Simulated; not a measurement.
# How bonds meet in amorphous 90TeO₂–10Bi₂O₃ (mol %)

Amorphous 90TeO₂–10Bi₂O₃ (mol %) at 5.85 g/cm³. 96 atoms were held at 1800 K for 1 ps with the machine-learned potential MACE-MP-0b2 and cooled to 300 K within 6.6 ps, which gives the atoms little time to settle. After that the atoms were relaxed with revPBE in the fixed cell. At this density revPBE finds a pressure of 3.4 GPa: the cell would rather grow.

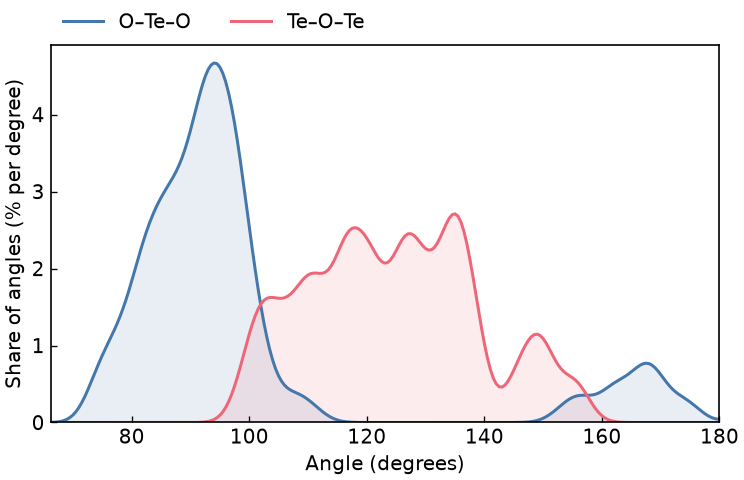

The O–Te–O angles average 99.7° with a standard deviation of 25.0°; 13 of the 27 Te atoms have three neighbours, 13 four and 1 five, counted to 2.4 Å. The Te–O–Te angles average 124.4° with a standard deviation of 14.4°. The curves are smoothed by 2.5°.

Values given without a source come from calculations.

Measured cost: 18 min on 4 threads of Arm Neoverse V2, shared host (relaxation of atoms, revPBE, Bi2Te9O21, 96 atoms, k-mesh 1×1×1, cutoff 420 eV).
